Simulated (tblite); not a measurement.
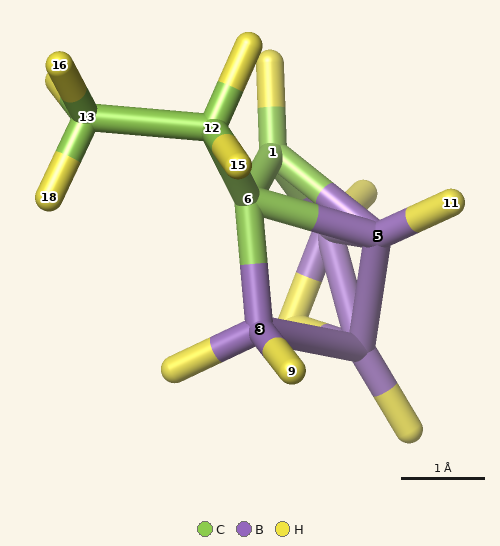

The structure as given in the input (stick view, seen at a tilt; atoms are numbered from 1 in the order of the input).

# Relaxed scan of C$_{4}$H$_{12}$B$_{4}$

The run: relaxed scan of C$_{4}$H$_{12}$B$_{4}$ (nido-2,3-C2B4H8 (Et for H, site c on C)). Method and program: GFN2-xTB relaxed scan under a harmonic restraint, gas phase (tblite 0.8.0).

The input
```
{"job": {"xc": "GFN2-xTB", "basis": "xTB", "coordinate": [["d", [19, 3], 1], ["d", [8, 3], -1]], "kind": "drive"}, "charge": 0, "multiplicity": 1}
C     -0.842954    -0.358300     0.892481
B     -1.130916     0.887458     1.756070
B      0.543439     1.281454    -0.388512
B      0.131510     2.044852     1.287067
B      0.632969     0.505117     1.364000
C      0.119436    -0.231558    -0.121663
H     -1.174250    -1.356478     1.167072
H     -1.800077     0.840769     2.719090
H      1.649261     1.497600    -0.666619
H      0.457291     3.100166     1.665567
H      1.551396     0.000532     1.880721
C      0.627249    -1.436891    -0.855118
C     -0.242752    -1.691319    -2.088997
H      0.604297    -2.326659    -0.216078
H      1.657827    -1.265587    -1.174292
H      0.105873    -2.569636    -2.628247
H     -1.278818    -1.853762    -1.796543
H     -0.204770    -0.834772    -2.757697
H     -1.200175     2.005746     1.131888
H     -0.253952     1.782016    -1.154513
```

The first line tells a small driver script what to run in tblite; the rest is the geometry in Å.

Command:
```bash
OMP_NUM_THREADS=1 python <driver script> task.json out
```

Log
```
point  coordinate     E/eV
  0     -0.233     -532.00379
  1     -0.375     -532.09115
  2     -0.518     -532.15575
  3     -0.662     -532.20166
  4     -0.809     -532.23377
  5     -0.960     -532.26313
  6     -1.114     -532.30147
  7     -1.260     -532.33936
```

Summary

```csv
quantity,value
outcome,converged
hardware,"1 CPU thread, shared host"
wall time,0.88 s
peak memory,0.18 GiB
```

Hardware used: one thread of Arm Neoverse V1. The machine was shared with other jobs.
